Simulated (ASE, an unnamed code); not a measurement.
# Convergence of a linear-scaling basis for twisted Ti2CO2 MXene bilayer, 6.01° (910 atoms), part 2 of 2

Aim: test how closely localised support functions follow the reference on twisted Ti2CO2 MXene bilayer, 6.01° (910 atoms), and at what cost. A setting counts as converged where the r.m.s. difference of forces stays under 1 % of the r.m.s. force.

unnamed code; Kohn-Sham DFT, PBE+D4, PAW (set soft_2), plane waves.

The cell: 182 C, 364 Ti and 364 O. Beside vacuum, support functions can miss their usual error bounds without a warning. The main run has no spin polarisation. Only the Γ point is sampled, in a cell whose shortest periodic width is 25 Å.

So far. Step 2 (Plane-wave single point): Mean Löwdin charges: C -0.90, O -0.61, Ti +1.13 e (they miss 0.35 % of the electrons, so they add up to more than the cell's charge). Just under the Fermi level the largest share is C p (54 % of the projected weight), just over it Ti d (71 % of the projected weight).

## 3. Local order

Bonds and neighbours are counted at the geometry of the runs.

Normalised to the volume that the atoms fill. Pair distribution functions g(r), in bins of 0.2 Å:

```csv
r (Å),total,O-O,O-Ti,O-C,Ti-Ti,Ti-C,C-C
1.90,2.60,0.00,8.15,0.00,0.00,0.00,0.00
2.10,1.96,0.00,0.19,0.00,0.00,11.85,0.00
2.30,0.29,0.00,0.00,0.00,0.00,1.80,0.00
2.50,0.00,0.00,0.00,0.00,0.00,0.00,0.00
2.70,0.05,0.07,0.00,0.24,0.00,0.00,0.00
2.90,1.35,0.40,0.00,7.90,0.11,0.00,0.19
3.10,3.35,7.25,0.00,0.00,10.22,0.00,13.95
3.30,0.05,0.30,0.00,0.00,0.00,0.00,0.00
3.50,0.42,0.26,1.18,0.00,0.00,0.00,0.00
3.70,1.52,0.22,2.33,0.00,0.00,4.66,0.00
3.90,0.11,0.21,0.22,0.00,0.00,0.00,0.00
4.10,0.70,0.21,0.20,3.79,0.00,0.00,0.00
4.30,0.37,0.21,0.21,0.00,1.68,0.00,0.00
4.50,0.10,0.20,0.19,0.00,0.05,0.00,0.00
4.70,2.43,1.54,6.08,0.00,0.19,1.30,0.00
4.90,0.82,0.24,0.18,0.05,0.18,4.30,0.00
5.10,0.95,0.14,0.17,5.25,0.15,0.00,0.00
5.30,1.46,2.51,0.15,0.32,4.83,0.00,4.71
5.50,0.15,0.16,0.16,0.31,0.14,0.00,0.00
5.70,0.31,1.18,0.15,0.30,0.15,0.00,0.00
5.90,0.17,0.15,0.14,0.29,0.17,0.17,0.00
6.10,0.89,1.90,0.15,0.29,1.90,0.28,3.53
6.30,1.26,0.39,3.39,0.27,0.15,0.27,0.00
6.50,0.94,1.43,0.32,0.28,0.12,3.39,0.00
6.70,0.67,0.14,0.26,3.15,0.15,0.25,0.00
6.90,0.49,0.13,0.48,0.24,1.50,0.25,0.00
7.10,0.96,0.14,1.96,0.24,0.13,1.52,0.04
7.30,0.47,0.33,0.24,1.45,0.34,0.23,0.45
```

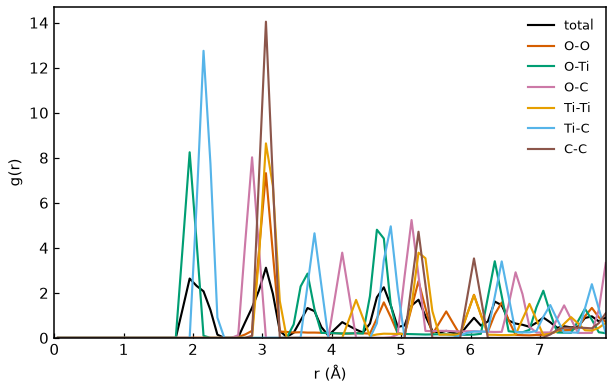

Pair distribution functions, lightly smoothed.

Bonds by pair of elements; cutoffs follow the first minimum of g(r), held within bounds set by covalent radii, and pairs that aren't listed don't count as bonded:

```csv
pair A-B,cutoff (Å),bonds,mean length (Å),spread (Å),shortest (Å),B about A,A about B
O-Ti,2.64,1092,1.97,0.014,1.92,3,3
Ti-C,2.64,1092,2.19,0.014,2.15,3,6
```

How many atoms have how many bonded neighbours:

```csv
element,mean,3,6
C,6,0,182
O,3,364,0
Ti,6,0,364
```

Bond angles, per cent of each kind in bins of 5°:

```csv
angle (°),C-Ti-O,Ti-C-Ti,C-Ti-C,O-Ti-O,Ti-O-Ti
80–85,11.8,0.0,0.0,0.0,0.0
85–90,54.9,40.0,100.0,0.0,0.0
90–95,0.0,40.0,0.0,0.0,0.0
95–100,0.0,0.0,0.0,25.5,25.9
100–105,0.0,0.0,0.0,74.5,74.1
105–110,0.0,0.0,0.0,0.0,0.0
110–115,0.0,0.0,0.0,0.0,0.0
115–120,0.0,0.0,0.0,0.0,0.0
120–125,0.0,0.0,0.0,0.0,0.0
125–130,0.0,0.0,0.0,0.0,0.0
130–135,0.0,0.0,0.0,0.0,0.0
135–140,0.0,0.0,0.0,0.0,0.0
140–145,0.0,0.0,0.0,0.0,0.0
145–150,0.0,0.0,0.0,0.0,0.0
150–155,0.0,0.0,0.0,0.0,0.0
155–160,0.0,0.0,0.0,0.0,0.0
160–165,0.0,0.0,0.0,0.0,0.0
165–170,5.6,0.0,0.0,0.0,0.0
170–175,27.7,0.0,0.0,0.0,0.0
175–180,0.0,20.0,0.0,0.0,0.0
```

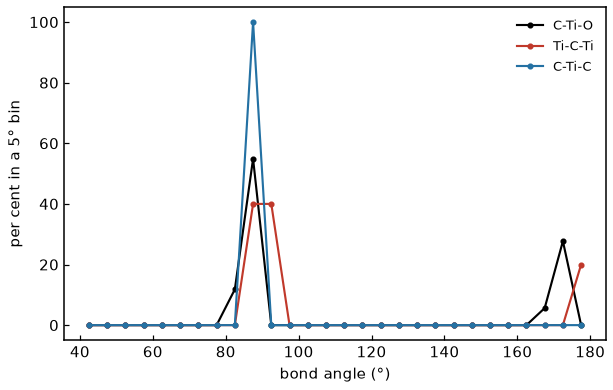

Distributions of the most common bond angles.

Bond angles (no mean is given where the spread exceeds 20°):

```csv
angle,count,mean (°),spread (°)
C-Ti-O,3276,-,-
Ti-C-Ti,2730,-,-
C-Ti-C,1092,87.8,0.5
O-Ti-O,1092,100,0.6
Ti-O-Ti,1092,100,0.6
```

By these cutoffs all C atoms have 6, all O atoms have 3 and all Ti atoms have 6 bonded neighbours.

A closer look about Ti293, which bears the longest force: 8 atoms, nearest first, numbered in the order of the input, with positions taken from that point.

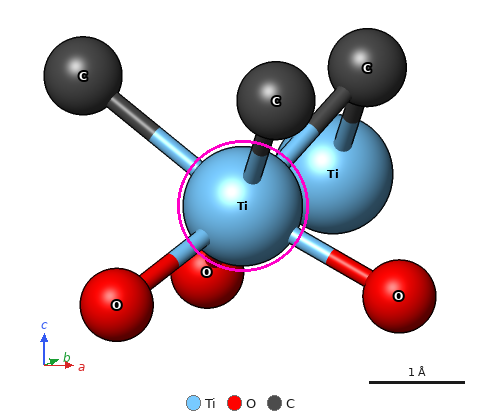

The atoms of the table, within 3.0 Å (arrows a, b, c point along x, y, z); some may hide others; the central atom is ringed.

```csv
atom,x,y,z,distance (Å),bonds,Löwdin charge (e),Fx,Fy,Fz (eV/Å)
Ti293,0.00,0.00,0.00,0.00,6,1.13,-0.551,-0.389,0.287
O335,1.75,0.06,-0.89,1.96,3,-0.59,-0.115,0.248,-0.273
O295,-0.97,1.46,-0.90,1.97,3,-0.61,0.232,-0.107,0.108
O290,-0.81,-1.59,-0.90,2.00,3,-0.62,0.193,0.156,0.273
C446,0.81,1.54,1.33,2.19,6,-0.91,-0.280,-0.037,-0.448
C291,-1.76,-0.10,1.32,2.20,6,-0.90,0.213,-0.003,-0.070
C331,0.95,-1.49,1.33,2.21,6,-0.90,-0.001,0.169,-0.260
Ti433,-0.14,3.00,0.00,3.00,6,1.13,-0.187,0.234,0.143
```

The column of bonds counts only the pairs O-Ti within 2.64 Å, Ti-C within 2.64 Å; other neighbours, such as metal atoms beside each other in a compound, aren't counted, and periodic images can show an atom twice.

## 4. Support functions medium

With localised support functions most steps grow linearly with size, though the diagonalisation grows faster unless the density matrix is cut; this run measures error and cost at this size. Besides, the program derives a nominal cutoff of 464 eV for this run, against the reference's 420.

This step: Kohn-Sham DFT, PBE+D4, PAW (set soft_2), localised support functions (medium) (unnamed code).

The input, input.yaml:

```yaml
crystal:
  lattice:
    - [28.9044, 0.0, 0.0]
    - [-14.4522, 25.03194, 0.0]
    - [0.0, 0.0, 23.63]
  atoms:
    [... the 910 atom lines of step 2 ...]
kpoints:
  mp_grid: { grid: [1, 1, 1] }
hamiltonian:
  xc: pbe
  dispersion: d4
scf:
  occupations: { method: fermi_dirac, width: 0.05 }
  eigensolver: { kind: { support_functions: { accuracy: medium } } }
  mixing: { beta: 0.2 }
  max_iter: 150
output:
  forces: true
```

Run with:

```
> dft run input.yaml --threads 32 --pin off --max-ram 143360MiB --backend cuda --events-out ev --progress --plain --runs-dir out
```

Numbers of over 12 decimals in the logs are rounded to 6 here.

Output:

```text
Warning: scf.eigensolver.kind.support_functions: disabling space-group detection — the functions' gradient is summed over unrotated k-points, so no spatial operation reduces the k-mesh or symmetrises the density; time reversal is kept, so that k and −k are solved as one point where they differ and the mesh holds both, and exact exchange and, on two spinor components, a DFT+U term hold to it where the run has them: [...]
Warning: basis.ecutwfc = 464 eV, auto-derived: no grid that the accuracy of the support functions lays serves the files at the lower one that their records recommend; a deck with other species or settings can derive another value
settings of this run that can trade accuracy for cost: scf.eigensolver.kind.support_functions [...]
[...]
GPU FFT provider: cuFFT
GPU libraries: cuBLAS 13.8.1, cuFFT 12.4.0, cuSOLVER 12.3.2
[...]
Crystal: 910 atoms, lattice volume = 17097.090 Å³
Basis set: ecut = 464 eV, 388031 PW (Γ), exchange–correlation on 432×432×360 points (8 copies of the dense FFT grid, shifted against one another)
Bands: 4368, of which v1, the nominal top of the filled ones, is band 3640 counted from 1 (3639 counted from 0)
Symmetry: 1 space group operations
k-points: 1
[...]
GPU buffer pool allocated for 8398080 grid points (all kernels)
[...]
SCF iter   1: F=—  HF=-1164284.237456 eV  |F-HF|=—  |Δ(HF+E_count)|=         —  Δρ=1.65e-1  dr2=5.63e3  ethr=1.00e-1
[...]
SCF iter  23: F=-1163228.010400 eV  HF=-1163228.010400 eV  |F-HF|=1.64e-7  |Δ(HF+E_count)|=   2.13e-6  Δρ=5.88e-6  dr2=2.35e-6  ethr=9.64e-11
SCF 1 converged in 23 iterations: F = -1163228.142864 eV  dr2 = 2.35e-6
[...]
SCF converged after 23 iterations
Stability not checked: this state was not tested for a lower state beside it, because the mixer in use, unlike msr1, does not test its closes by its own steps (another_mixer; see scf.mixing.algorithm and scf.lower_state_search)
Free energy (F): -1163228.142864 eV
[...]
Internal energy: -1163227.941177 eV  (E = F + TS)
E sigma→0 (E₀):  -1163228.042021 eV
Entropy (-TS):   -0.201686 eV (-0.222 meV/atom)
Fermi energy:    4.356116 eV
[...]
--- Forces (eV/Å), atoms counted from 1 ---
[... 910 lines of forces left out ...]
  max |Σ_I F_I| component: 4.89e-3 eV/Å
--- Band table (eV) ---
[... left out ...]
  guard bands above this table: 632 of the run's 4368 bands (output.publish_guard_bands: true publishes all)
```

Elapsed: 37 s, on 1 × NVIDIA GB200 with 32 threads of Arm Neoverse V2, shared host; peak memory 4.8 GiB; 2.1 min of CPU time.

That memory is the host's; the program planned up to 35.4 GiB on the GPU.

The program notes that the band table was not solved further than the SCF left it and it switched symmetry off.

Keys that differ from the reference: support_functions.accuracy = "medium", scf.max_iter = 150 and scf.mixing.beta = 0.2.

Forces differ from the reference by 0.95 meV/Å r.m.s., 0.51 % of their size, within a tolerance of 1 %; the energy by -4.3 meV/atom.

## 5. All settings compared

Each row is set against the plane-wave reference (Kohn-Sham DFT, PBE+D4, PAW (set soft_2), plane waves; r.m.s. force component 0.186 eV/Å). Energies are set beside the reference only for runs with its functional, potentials and electron count. Times are for 1 × NVIDIA GB200 with 32 threads of Arm Neoverse V2, shared host. The reference's time includes the DOS, which some other runs skip.

```csv
run,"Δ force, r.m.s. (meV/Å)",share of r.m.s. force (%),Δ energy (meV/atom),Δ gap (eV),cycles,time,host memory (GiB),planned on the GPU (GiB)
reference,-,-,-,-,14,63 s,18,152
support functions medium,0.949,0.509,-4.33,2.0e-4,23,37 s,4.8,35
```

## 6. Summary of results

```
free energy per atom                             : -1278.2684 eV/atom
r.m.s. force component                           : 0.1863 eV/Å
spacing of highest filled and lowest empty level : 0.3206 eV
wall time of the 2 DFT runs                      : 1.7 min
```

What this shows: Against plane waves at 420 eV, the forces differ by 0.95 meV/Å (0.51 %) with support functions medium. In energy the support functions at preset levels lie below plane waves at 420 eV. Their grid holds more waves than that cutoff, so part of the difference is likely the reference's own basis error.

The highest filled and lowest empty levels lie 0.321 eV apart (at Γ alone), but 7 levels are partly filled, by over 2 %, under the smearing. With the cutoffs above, all C atoms have 6, all O atoms have 3 and all Ti atoms have 6 bonded neighbours.

What to keep in mind: The geometry was built by rule, was displaced at random and isn't relaxed at this level: its force components are 0.19 eV/Å r.m.s.

[Logs are printed without paths, hosts, clocks, repeated set-up lines and the standing remarks that a program may print on its own settings, such as how far it seeks lower states.]

[Hosts, paths, dates, database ids (printed as entryN), source tags and the programs' standing remarks are cut or masked in the printed files.]
